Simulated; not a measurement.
# Geometry relaxation, with input and output: Cd₂Mo

The run: geometry relaxation of Cd₂Mo (P1, 6 atoms in the cell). Method and program: DFT PBE, scalar-relativistic, plane waves, PAW.

The structure was made by swapping elements on the sites of another compound; it need not be a known phase. The run did not end well. It belongs to a series of runs on one base structure; here: fluorite type (Fm-3m, No. 225); cell x2, atoms moved at random (sigma 0.05 Å) and cell strained at random (1.5 %), then relaxed without symmetry.

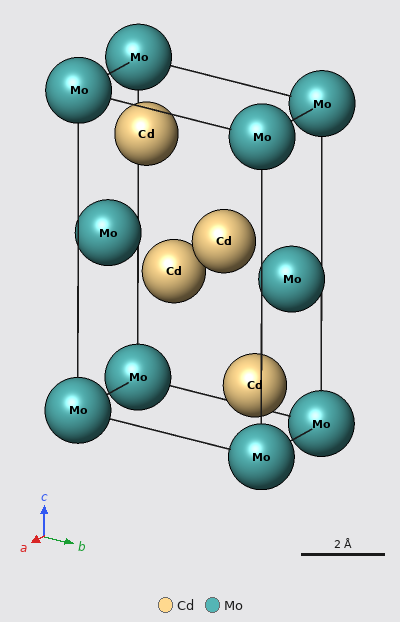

*The structure as given in the input (spheres-only view of the cell of the calculation, set on other vectors, seen slightly off an axis).*

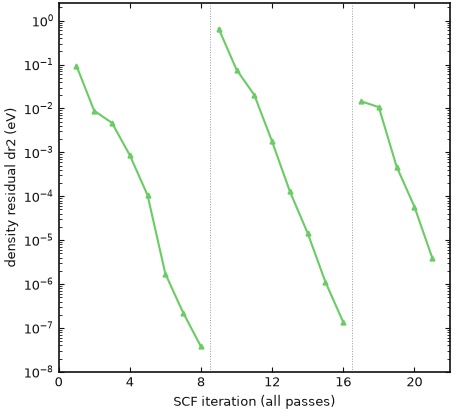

*Convergence of the self-consistent field: density residual dr2 against the SCF iteration. Dotted lines part the SCF passes that the log prints in full.*

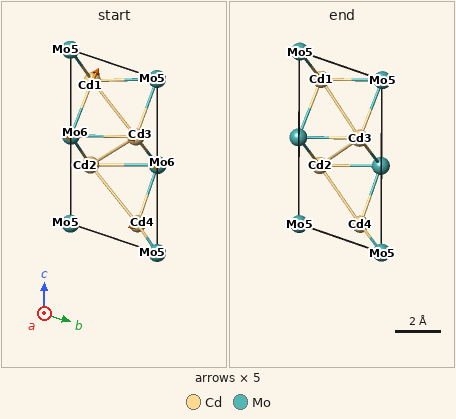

*Before (left) and after (right) the relaxation, at one scale (ball-and-stick view of the reduced cell, along the a axis). The orange arrows give the displacements (without the part carried along by the change of the cell), magnified 5 times.*

The run was cut off at its time limit before the relaxation converged, so the last structure is only a point on the way. Cd1 moves most relative to the cell: 0.13 Å. Largest moves by element: Cd 0.13 Å, Mo 0.09 Å. The drawn cell changes as follows: a 4.742 → 4.597 Å (−3.1 %), b 4.758 → 4.555 Å (−4.3 %), c 7.894 → 7.828 Å (−0.8 %), β 90.4° → 90.6°, γ 119.2° → 119.6°; the volume changes by −8.5 %. Among the contacts that change: Cd1–Cd4 3.490 → 3.210 Å, Cd2–Mo6 3.050 → 2.774 Å, Cd1–Mo5 3.009 → 2.780 Å, Cd2–Cd3 3.432 → 3.209 Å. The space group (tolerance 0.01 Å) goes from P1 (No. 1) to P-1 (No. 2). The energy falls by 52.9 meV per atom in 1 geometry step. The largest force component goes from 0.7 to 0.19 eV/Å. Pressure: −3.28 GPa at the start and 1.86 GPa at the end. (Atoms are counted from 1 in the order of the input.)

The input that produced these results follows, with the program's output.

Input
```yaml
crystal:
  lattice:
    - [0.0279637704, -3.3616868514, -3.3446040151]
    - [-3.3396180848, 0.071484, -3.3881242447]
    - [3.1140167344, 3.2666461898, -6.6221311389]
  atoms:
    - { symbol: Cd, position: [0.6293951297, 0.6136602072, 0.1363427315] }
    - { symbol: Cd, position: [0.1003857482, 0.1475693879, 0.6240145216] }
    - { symbol: Cd, position: [0.8717285964, 0.8736249372, 0.3742379522] }
    - { symbol: Cd, position: [0.403876959, 0.3592157875, 0.8706895158] }
    - { symbol: Mo, position: [0.9873763243, 1.0027751586, 0.0005183747] }
    - { symbol: Mo, position: [0.5072372424, 0.5031545216, 0.4941969042] }
basis:
  ecutwfc: 420
kpoints:
  mp_grid: { grid: [6, 6, 6] }
hamiltonian:
  xc: pbe
scf:
  occupations: { method: gaussian, width: 0.1 }
output:
  forces: true
  stress: true
  eigenvalues: true
relax:
  adjacent_minimum: "off"
  f_tol: 0.015
  max_steps: 120
  cell: { stress_tol: 0.15 }
```

Launch command:
```bash
dft run input.yaml --threads 1 --pin off --max-ram 2560MiB --backend cpu --events-out ev --progress --plain --runs-dir out
```

The program's output
```
Engine: dft, aarch64-unknown-linux-gnu
Pseudopotentials: kind: paw
Pseudopotential: Cd, paw, valence charge 20, recommended cutoff 420 eV (normal), Cd.paw
Pseudopotential: Mo, paw, valence charge 14, recommended cutoff 420 eV (normal), Mo.paw
Functional definition: PBE
  parameter kappa = 0.804
  parameter beta = 0.06672455060314922
  exchange = pbe_x(kappa = kappa, mu = beta*pi^2/3)
  correlation = pbe_c(beta = beta)
Crystal: 6 atoms, lattice volume = 147.341 Å³
Basis set: ecut = 420 eV, 2883 PW (Γ), exchange–correlation on 64×64×108 points (8 copies of the dense FFT grid, shifted against one another)
Bands: 65, of which v1, the nominal top of the filled ones, is band 54 counted from 1 (53 counted from 0)
Symmetry: 1 space group operations
Space group: P1 (ITA 1), of the structure as read, at distance tolerance 5.3e-5 Å
k-points: 112 of 216 (time reversal used)
Non-local potential: Cd, projectors of the file, l = 0: 3, l = 1: 2, l = 2: 2, l = 3: 1
Non-local potential: Mo, projectors of the file, l = 0: 3, l = 1: 2, l = 2: 2, l = 3: 1
PAW form: soft (Blöchl's): semilocal exchange-correlation on the pseudo side does not see the compensation charge
PAW one-centre angular grid: Cd, 590 points (default); XC on 64 Gauss nodes
PAW one-centre angular grid: Mo, 590 points (default); XC on 64 Gauss nodes
Initial density: superposition of atomic densities (neutral atoms: chi_scale 0, normalization atom), corrected by the library's trained network
Initial wavefunctions: pseudopotential atomic-orbital guess
Functional: x = pbe(κ = 0.804, μ = 0.2195149727645171), c = pbe(β = 0.06672455060314922)
SCF iter   1: F=—  HF=-42922.787072 eV  |F-HF|=—  |Δ(HF+E_count)|=         —  Δρ=4.99e-3  dr2=9.51e-2  ethr=1.77e-3  ⟨swp⟩=5.8  Hψ=24410  notcnv=0  defer=22
preconditioner: auto → LDOS  [metal: Δε(μ)=0.004 eV  Ē_g=8.824 eV  σ=0.100 eV  W_gap=0.02  n_scr=36 (ndim 8)  ℏωp=23.7 eV  f_vac=0.062  D(μ)=11.50/eV (n_scr^D=130)  β→1.0]
SCF iter   2: F=—  HF=-42922.782079 eV  |F-HF|=—  |Δ(HF+E_count)|=   4.99e-3  Δρ=2.85e-3  dr2=8.88e-3  ethr=8.81e-5  ⟨swp⟩=2.0  Hψ=9738  notcnv=0  defer=170
SCF iter   3: F=—  HF=-42922.781624 eV  |F-HF|=—  |Δ(HF+E_count)|=   4.55e-4  Δρ=1.94e-3  dr2=4.70e-3  ethr=8.22e-6  ⟨swp⟩=2.0  Hψ=11265  notcnv=0  defer=170
SCF iter   4: F=—  HF=-42922.780721 eV  |F-HF|=—  |Δ(HF+E_count)|=   9.04e-4  Δρ=6.95e-4  dr2=8.66e-4  ethr=4.35e-6  ⟨swp⟩=1.1  Hψ=6985  notcnv=0  defer=170
SCF iter   5: F=—  HF=-42922.780578 eV  |F-HF|=—  |Δ(HF+E_count)|=   1.42e-4  Δρ=2.91e-4  dr2=1.06e-4  ethr=8.02e-7  ⟨swp⟩=2.5  Hψ=10789  notcnv=0  defer=170
SCF iter   6: F=—  HF=-42922.780571 eV  |F-HF|=—  |Δ(HF+E_count)|=   6.99e-6  Δρ=3.87e-5  dr2=1.72e-6  ethr=9.80e-8  ⟨swp⟩=2.0  Hψ=7629  notcnv=0  defer=170
SCF iter   7: F=—  HF=-42922.780575 eV  |F-HF|=—  |Δ(HF+E_count)|=   3.52e-6  Δρ=1.40e-5  dr2=2.23e-7  ethr=1.59e-9  ⟨swp⟩=2.0  Hψ=11244  notcnv=0  defer=170
SCF iter   8: F=-42922.780575 eV  HF=-42922.780575 eV  |F-HF|=6.00e-9  |Δ(HF+E_count)|=   2.12e-7  Δρ=5.22e-6  dr2=3.78e-8  ethr=9.26e-11  ⟨swp⟩=9.2  Hψ=26727  notcnv=0
SCF 1 converged in 8 iterations: F = -42922.780575 eV  dr2 = 3.78e-8
  greatest PAW one-centre occupation: 1.000 electrons in one spin orbital (limit 2), on the Cd atom at site 0 (counted from 0), in its partial waves of l = 0
relax step   1: F+E_penalty+E_count = -42922.78057521 eV  Δ(F+E_penalty+E_count) = +0.000e0 eV  max|allowed force component| = 7.048e-1 eV/Å  Δτ_max = 0.0000 Å  P = -3.278 GPa  Ω = 147.341 Å³  (8 SCF iters, dr2 threshold 1.00e-7 eV, accepted)
Crystal: 6 atoms, lattice volume = 134.781 Å³
Basis set: ecut = 420 eV, 2645 PW (Γ), exchange–correlation on 64×64×108 points (8 copies of the dense FFT grid, shifted against one another)
Initial density: handed on by an earlier stage of this run
Initial wavefunctions: those handed on with the density
iter 1 solved again at ethr=6.02e-4 eV; its pass at ethr=3.10e-3 eV (dr2=6.50e-1 eV) is discarded
SCF iter   1: F=—  HF=-42923.130448 eV  |F-HF|=—  |Δ(HF+E_count)|=         —  Δρ=1.35e-2  dr2=6.57e-1  ethr=6.02e-4  ⟨swp⟩=1.5  Hψ=30723  notcnv=0
preconditioner: auto → LDOS  [metal: Δε(μ)=0.005 eV  Ē_g=9.153 eV  σ=0.100 eV  W_gap=0.03  n_scr=36 (ndim 8)  ℏωp=24.8 eV  f_vac=0.048  D(μ)=11.48/eV (n_scr^D=134)  β→1.0]
SCF iter   2: F=—  HF=-42923.119266 eV  |F-HF|=—  |Δ(HF+E_count)|=   1.12e-2  Δρ=8.20e-3  dr2=7.68e-2  ethr=6.02e-4  ⟨swp⟩=3.1  Hψ=12343  notcnv=0
SCF iter   3: F=—  HF=-42923.102300 eV  |F-HF|=—  |Δ(HF+E_count)|=   1.70e-2  Δρ=3.82e-3  dr2=2.03e-2  ethr=7.12e-5  ⟨swp⟩=2.0  Hψ=12666  notcnv=0  defer=8
SCF iter   4: F=—  HF=-42923.098077 eV  |F-HF|=—  |Δ(HF+E_count)|=   4.22e-3  Δρ=9.54e-4  dr2=1.77e-3  ethr=1.88e-5  ⟨swp⟩=1.2  Hψ=8934  notcnv=0  defer=9
SCF iter   5: F=—  HF=-42923.097781 eV  |F-HF|=—  |Δ(HF+E_count)|=   2.95e-4  Δρ=2.58e-4  dr2=1.29e-4  ethr=1.64e-6  ⟨swp⟩=2.4  Hψ=10848  notcnv=0  defer=9
SCF iter   6: F=—  HF=-42923.097769 eV  |F-HF|=—  |Δ(HF+E_count)|=   1.23e-5  Δρ=1.07e-4  dr2=1.44e-5  ethr=1.19e-7  ⟨swp⟩=1.7  Hψ=7329  notcnv=0  defer=9
SCF iter   7: F=—  HF=-42923.097769 eV  |F-HF|=—  |Δ(HF+E_count)|=   9.90e-8  Δρ=2.61e-5  dr2=1.11e-6  ethr=1.33e-8  ⟨swp⟩=2.0  Hψ=8649  notcnv=0  defer=9
SCF iter   8: F=-42923.097769 eV  HF=-42923.097769 eV  |F-HF|=5.29e-8  |Δ(HF+E_count)|=   1.71e-7  Δρ=1.04e-5  dr2=1.35e-7  ethr=5.56e-10  ⟨swp⟩=7.8  Hψ=24732  notcnv=0
SCF 2 converged in 8 iterations: F = -42923.097769 eV  dr2 = 1.35e-7
  greatest PAW one-centre occupation: 1.000 electrons in one spin orbital (limit 2), on the Cd atom at site 2 (counted from 0), in its partial waves of l = 0
relax step   2: F+E_penalty+E_count = -42923.09776915 eV  Δ(F+E_penalty+E_count) = -3.172e-1 eV  max|allowed force component| = 1.892e-1 eV/Å  Δτ_max = 0.1365 Å  P = +1.859 GPa  Ω = 134.781 Å³  energy of the carried Pulay correction = +3.688e-3 eV  (8 SCF iters, dr2 threshold 6.00e-7 eV, accepted)
Crystal: 6 atoms, lattice volume = 138.015 Å³
Basis set: ecut = 420 eV, 2723 PW (Γ), exchange–correlation on 64×64×108 points (8 copies of the dense FFT grid, shifted against one another)
iter 1 solved again at ethr=1.29e-5 eV; its pass at ethr=3.10e-3 eV (dr2=1.40e-2 eV) is discarded
SCF iter   1: F=—  HF=-42923.135958 eV  |F-HF|=—  |Δ(HF+E_count)|=         —  Δρ=3.60e-3  dr2=1.46e-2  ethr=1.29e-5  ⟨swp⟩=2.0  Hψ=31380  notcnv=0  defer=2
preconditioner: auto → LDOS  [metal: Δε(μ)=0.009 eV  Ē_g=9.071 eV  σ=0.100 eV  W_gap=0.05  n_scr=36 (ndim 8)  ℏωp=24.5 eV  f_vac=0.051  D(μ)=11.57/eV (n_scr^D=134)  β→1.0]
SCF iter   2: F=—  HF=-42923.135984 eV  |F-HF|=—  |Δ(HF+E_count)|=   2.68e-5  Δρ=3.07e-3  dr2=1.07e-2  ethr=1.29e-5  ⟨swp⟩=2.2  Hψ=11709  notcnv=0
SCF iter   3: F=—  HF=-42923.132802 eV  |F-HF|=—  |Δ(HF+E_count)|=   3.18e-3  Δρ=6.62e-4  dr2=4.71e-4  ethr=9.94e-6  ⟨swp⟩=2.0  Hψ=11361  notcnv=0
SCF iter   4: F=—  HF=-42923.132725 eV  |F-HF|=—  |Δ(HF+E_count)|=   7.65e-5  Δρ=2.45e-4  dr2=5.79e-5  ethr=4.36e-7  ⟨swp⟩=2.2  Hψ=11482  notcnv=0
SCF iter   5: F=—  HF=-42923.132717 eV  |F-HF|=—  |Δ(HF+E_count)|=   7.68e-6  Δρ=6.19e-5  dr2=3.95e-6  ethr=5.36e-8  ⟨swp⟩=2.0  Hψ=11307  notcnv=0
```

Trajectory as extended XYZ (Å, eV, eV/Å), 2 frames, from step=1 to step=2
```
6
Lattice="0.0280 -3.3617 -3.3446 -3.3396 0.0715 -3.3881 3.1140 3.2666 -6.6221" Properties=species:S:1:pos:R:3:forces:R:3 step=1 energy=-42922.78057 pressure_GPa=-3.28
Cd   -1.6072   -1.6266   -5.0871   -0.4352  -0.4315   0.6986
Cd    1.4532    1.7115   -4.9680    0.2137  -0.4966   0.0704
Cd   -1.7278   -1.6455   -8.3538   -0.0114   0.1272  -0.4317
Cd    1.5230    1.5122   -8.3337   -0.1715   0.6221   0.0084
Mo   -3.3197   -3.2459   -6.7033    0.2121  -0.5260  -0.3041
Mo   -0.1272   -0.0548   -6.6739    0.1923   0.7048  -0.0416
6
Lattice="0.0325 -3.2523 -3.2490 -3.2014 0.0233 -3.2395 3.1781 3.2004 -6.4768" Properties=species:S:1:pos:R:3:forces:R:3 step=2 energy=-42923.09777 pressure_GPa=1.86
Cd   -1.5732   -1.6574   -4.8133    0.0141   0.0751  -0.1891
Cd    1.5706    1.5988   -4.8218   -0.0289   0.1704  -0.0393
Cd   -1.5871   -1.5853   -8.1573   -0.0375  -0.0770   0.1892
Cd    1.6097    1.5870   -8.1400    0.0392  -0.1701   0.0571
Mo   -3.1462   -3.2639   -6.4992   -0.0095   0.1835   0.0595
Mo   -0.0195    0.0202   -6.4703    0.0227  -0.1820  -0.0774
```

Outcome

```csv
quantity,value
outcome,stopped at the time limit
space group (tolerance 0.01 Å),P1 (1) → P-1 (2)
final cell,"a = 4.597 Å, b = 4.555 Å, c = 7.893 Å, α = 72.38°, β = 72.79°, γ = 60.39°"
hardware,"1 thread of Arm Neoverse V1, 24 GiB of memory available, shared host"
wall time,5.5 min
peak memory,0.9 GiB
```

Diagnosis

The run was cut off by its time limit, so the output is incomplete.
